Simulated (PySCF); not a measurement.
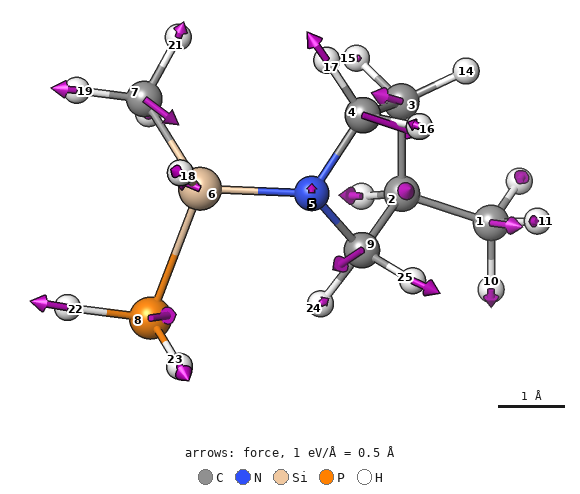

Starting geometry of C6H16NPSi with the computed forces as purple arrows. Style: ball-and-stick. Shown at a tilt.

The start comes from GFN2-xTB. Its atoms were then displaced at random by about 0.01 Å.

All numbers below come from PBE0-D3(BJ)/def2-SVP geometry optimisation, gas phase (PySCF 2.14.0, density-fitted response routines). 

Question: What follows when this structure is relaxed?

Answer: It isn't relaxed: the largest force vector, on a C atom, is 2.11 eV/Å. The final displacements have little in common with the starting forces (cosine between the two patterns −0.06). Over 42 geometry steps the energy falls by 37.5 kJ/mol. The largest move after the best rigid fit is that of an H atom, 3.15 Å. Largest moves by element: H 3.15 Å, C 1.55 Å, P 1.41 Å, N 0.94 Å, Si 0.37 Å. Near-neighbour distances that change, for instance: H–P 1.375 → 1.430 Å, C–C 1.579 → 1.525 Å, C–Si 1.920 → 1.873 Å, C–H 1.069 → 1.107 Å. Bond angles that change, for instance: N–Si–C 116.4° → 110.6°, C–N–C 105.1° → 110.7°, C–C–H 108.2° → 113.1°. Among other motions, torsion angles change about C–C by about 65°, C–C by about 45°. Cost: 12 min on 1 thread of Intel(R) Xeon(R) 6975P-C, on a shared host.
